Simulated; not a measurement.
**Run report: TbSe, single-point calculation (part 1 of 3)**

The run: single-point calculation of TbSe (2 atoms in the cell). Method and program: DFT r2SCAN, scalar-relativistic, plane waves, PAW.

The structure was built on a prototype by a generator; it need not be a known phase. The run did not end well. It belongs to a series of runs on one base structure; here: random orbitals: random, high filling. Figures and captions count atoms from 1; the log counts them from 0 in places.

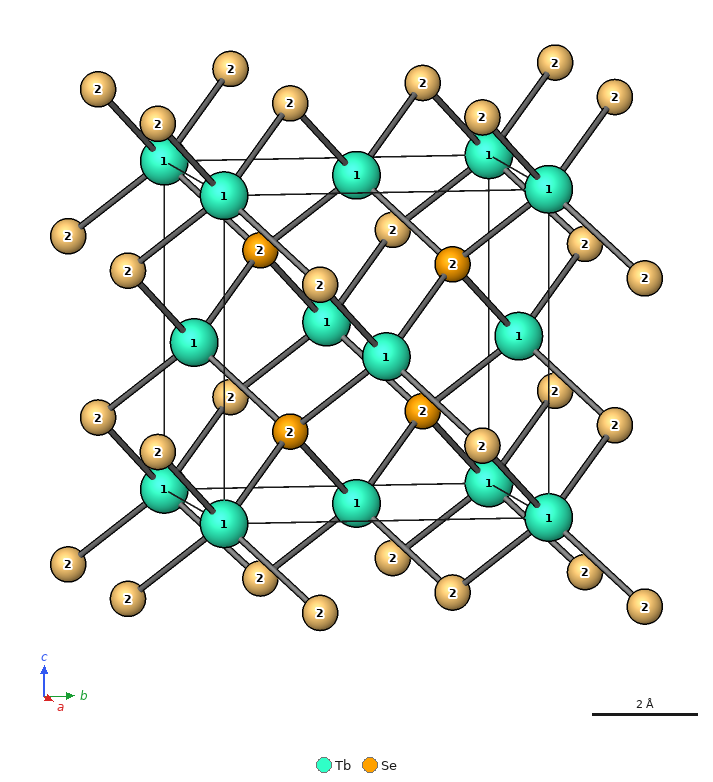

Figure 1. The structure as given in the input (ball-and-stick view of the cell 4 times as large as that of the calculation, set on its symmetry axes, seen slightly off an axis; neighbours outside the cell are drawn fainter; atoms are numbered from 1 in the order of the input). An atom can appear more than once, as a periodic image. Near neighbours in the periodic cell (some may lie outside the picture): Tb has 4 Se at 2.75 Å; Se has 4 Tb at 2.75 Å.

## Input file
```yaml
crystal:
  lattice:
    - [0.0, 3.17183788, 3.17183788]
    - [3.17183788, 0.0, 3.17183788]
    - [3.17183788, 3.17183788, 0.0]
  atoms:
    - { symbol: Tb, position: [0.0, 0.0, 0.0], spin: 6.0 }
    - { symbol: Se, position: [0.25, 0.25, 0.25] }
basis:
  ecutwfc: 500
  ecutrho_ratio: 4
kpoints:
  mp_grid: { grid: [5, 5, 5] }
hamiltonian:
  xc: r2scan
  hubbard:
    sites:
      - { site: 0, l: f, u_eff: 0.0, starting_ns: [{ spin: up, occupation_matrix: s0up }, { spin: down, occupation_matrix: s0down }] }
    occupation_matrices:
      s0up:
        matrix:
          - [0.97, 0.0, 0.0, 0.0, 0.0, 0.0, 0.0]
          - [0.0, 0.97, 0.0, 0.0, 0.0, 0.0, 0.0]
          - [0.0, 0.0, 0.97, 0.0, 0.0, 0.0, 0.0]
          - [0.0, 0.0, 0.0, 0.97, 0.0, 0.0, 0.0]
          - [0.0, 0.0, 0.0, 0.0, 0.97, 0.0, 0.0]
          - [0.0, 0.0, 0.0, 0.0, 0.0, 0.97, 0.0]
          - [0.0, 0.0, 0.0, 0.0, 0.0, 0.0, 0.97]
      s0down:
        matrix:
          - [0.29594, 0.09198, 0.10731, -0.19418, -0.07665, 0.16863, 0.3066]
          - [0.09198, 0.05066, 0.03577, -0.06473, -0.02555, 0.05621, 0.1022]
          - [0.10731, 0.03577, 0.06173, -0.07552, -0.02981, 0.06558, 0.11923]
          - [-0.19418, -0.06473, -0.07552, 0.15665, 0.05394, -0.11867, -0.21576]
          - [-0.07665, -0.02555, -0.02981, 0.05394, 0.04129, -0.04684, -0.08517]
          - [0.16863, 0.05621, 0.06558, -0.11867, -0.04684, 0.12305, 0.18737]
          - [0.3066, 0.1022, 0.11923, -0.21576, -0.08517, 0.18737, 0.36067]
    ns_hold: { iters: 12 }
scf:
  occupations: { method: gaussian, width: 0.05 }
  lower_state_search: "off"
  max_iter: 150
output:
  forces: true
  stress: true
  eigenvalues: true
  populations: true
  hubbard: { sites: [{ site: 0, l: f }] }
magnetization:
  spin_polarized: true
```

Run on 2 threads of Arm Neoverse N1, 16 GiB of memory available, shared host.

Launch command:
```bash
dft run input.yaml --threads 2 --pin off --max-ram 3072MiB --backend cpu --events-out ev --progress --plain --runs-dir out
```

## Log
```
Warning: crystal.symmetry: narrowed to the stabiliser of the occupation matrices — unitary ops 24 → 1; lowered by the specified shell (site 0, l: f); largest admitted image defect 4.4e-16, smallest excluded 1.8e-1 — at a splitting's scale: the group the occupation matrices' own texture admits
Tb: projections on atomic orbitals take those of the free atom [Kr 4d10] 4f9 5s2 5p6 5d0 6s2, of charge +0.00 (hamiltonian.pseudopotentials.projection_atoms); the dataset's partial waves leave at most 4.5e-4 of an orbital's norm unspanned inside its sphere
Se: projections on atomic orbitals take those of the free atom [Ar] 3d10 4s2 4p4, of charge +0.00 (hamiltonian.pseudopotentials.projection_atoms); the dataset's partial waves leave at most 2.3e-6 of an orbital's norm unspanned inside its sphere
Engine: dft, aarch64-unknown-linux-gnu
Pseudopotentials: kind: paw
Pseudopotential: Tb, paw, valence charge 19, recommended cutoff 500 eV (meta_gga), Tb.paw
Pseudopotential: Se, paw, valence charge 16, recommended cutoff 500 eV (meta_gga), Se.paw
Functional definition: r2SCAN
  parameter k0 = 0.174
  parameter k1 = 0.065
  parameter a1 = 4.9479
  exchange = r2scan_x(k0 = k0, k1 = k1, a1 = a1)
  correlation = r2scan_c
Crystal: 2 atoms, lattice volume = 63.821 Å³
Basis set: ecut = 500 eV, 1639 PW (Γ), exchange–correlation on 144×144×144 points (64 copies of the dense FFT grid, shifted against one another)
Bands: 25, of which v1, the nominal top of the filled ones, is band 18 counted from 1 (17 counted from 0)
Symmetry: 1 space group operations
k-points: 63 of 125 (time reversal used)
Non-local potential: Tb, projectors of the file, l = 0: 3, l = 1: 2, l = 2: 2, l = 3: 3
Non-local potential: Se, projectors of the file, l = 0: 2, l = 1: 2, l = 2: 3, l = 3: 1
PAW form: soft (Blöchl's): semilocal exchange-correlation on the pseudo side does not see the compensation charge
PAW frozen core: Tb, regenerated for the run's functional (the file was generated under x = pbe(κ = 0.804, μ = 0.2195149727645171), c = pbe(β = 0.06672455060314922))
PAW frozen core: Se, regenerated for the run's functional (the file was generated under x = pbe(κ = 0.804, μ = 0.2195149727645171), c = pbe(β = 0.06672455060314922))
PAW one-centre angular grid: Tb, 2702 points (default); XC on 160 Gauss nodes
PAW one-centre angular grid: Se, 590 points (default); XC on 160 Gauss nodes
Initial density: superposition of atomic densities (chi_scale 0.1, normalization cell)
Starting moments: Σ|m| = 6 μB on 1 of 2 sites
Initial wavefunctions: pseudopotential atomic-orbital guess
Functional: x = r2scan, c = r2scan; τ floored in thin density (d = 2e-4 eV/Å³)
```

Run time: the run behind this (2 atoms in its input) was stopped at its time limit after 5.4 min of wall time on 2 threads of Arm Neoverse N1. The machine was shared, and the program was a development build.
